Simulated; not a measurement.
System: CrF2, space group P4/mmm, 3 atoms in the cell.

```xyz
3
Lattice="3.1806 0.0000 0.0000 0.0000 3.1806 0.0000 0.0000 0.0000 3.8945" Properties=species:S:1:pos:R:3 pbc="T T T"
Cr    0.0000    0.0000    0.0000
F     0.0000    0.0000    1.9472
F     1.5903    1.5903    0.0000
```

DFT PBE, scalar-relativistic, plane waves, PAW, spin-polarised, 14×14×12 k mesh, Gaussian smearing of 0.1 eV.

What does the calculation give for the electronic structure? The path is Γ–X–M–Γ–Z–R–A–Z|X–R|M–A.

A half-metal: spin-up bands cross the Fermi level, while the spin-down bands leave a gap of 5.65 eV along the path around it. The cell's moment is 4.0 μB, a whole number as a half-metal requires. Bands cross the Fermi level on Γ–X, X–M, M–Γ, Z–R, R–A, A–Z and M–A, and not on Γ–Z and X–R. At R the nearest levels lie 0.62 eV below and 0.39 eV above the Fermi level.

The structure is an invented one, so it need not be a known or stable phase.

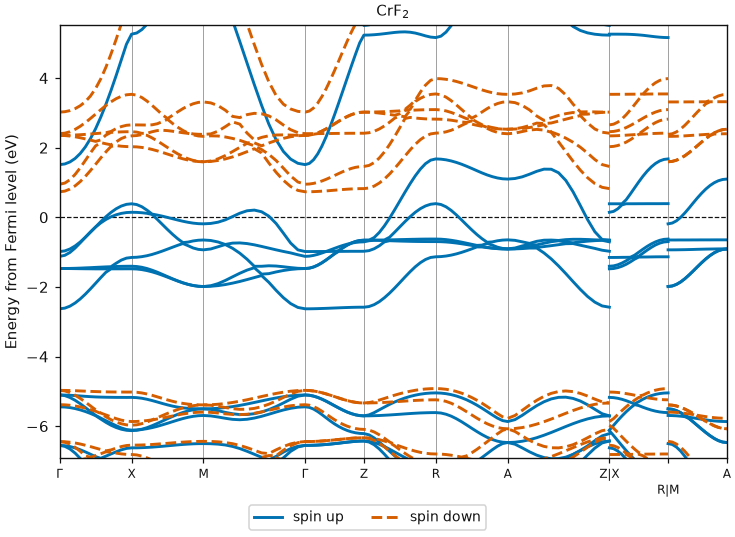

Band structure. Energies are counted from the Fermi level.

Run time: the run behind this (3 atoms in its input, 2 SCF iterations) took 60 s on one thread of Arm Neoverse V1, with a peak memory of 0.54 GiB. The host was shared with other jobs. The program was a development build.
